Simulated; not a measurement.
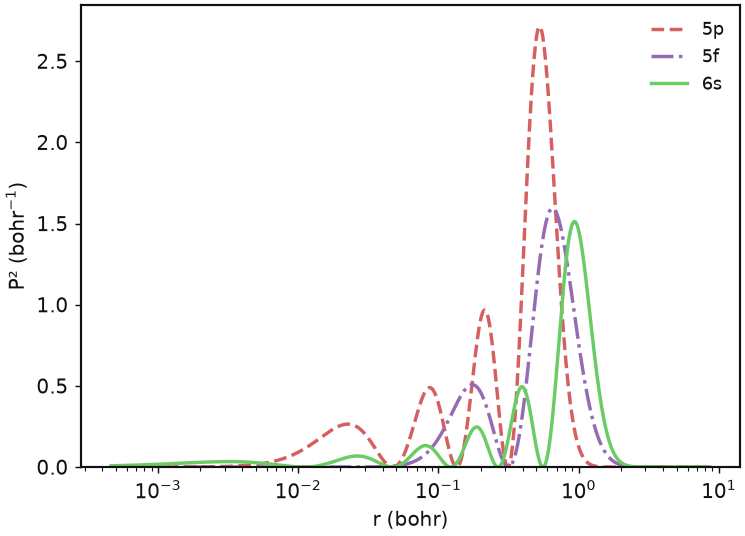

A free Mt atom; electrons: [Rn] 5f14 6d7 7s2. Method: scalar-relativistic Kohn-Sham, SCAN, spin-unpolarised, spherical densities, finite nucleus; computed with the in-house radial solver.

```
Z 109
configuration [Rn] 5f14 6d7 7s2
relativity scalar-relativistic
functional scan,scan
spin unpolarised
nucleus finite rms 6.0196 fm
c 137.035999084
```

The plot shows the radial probability densities P² of 5p, 6s and 5f.

### Read the plot.

5p: outer maximum at 0.527 bohr, ⟨r⟩ = 0.550 bohr, 3 nodes, eigenvalue −434.7 eV; 5f: outer maximum at 0.653 bohr, ⟨r⟩ = 0.775 bohr, 1 node, eigenvalue −50.3 eV; 6s: outer maximum at 0.935 bohr, ⟨r⟩ = 1.00 bohr, 5 nodes, eigenvalue −111.1 eV.

Timing: the run behind this took 0.19 s of wall time on one thread (processor not recorded).
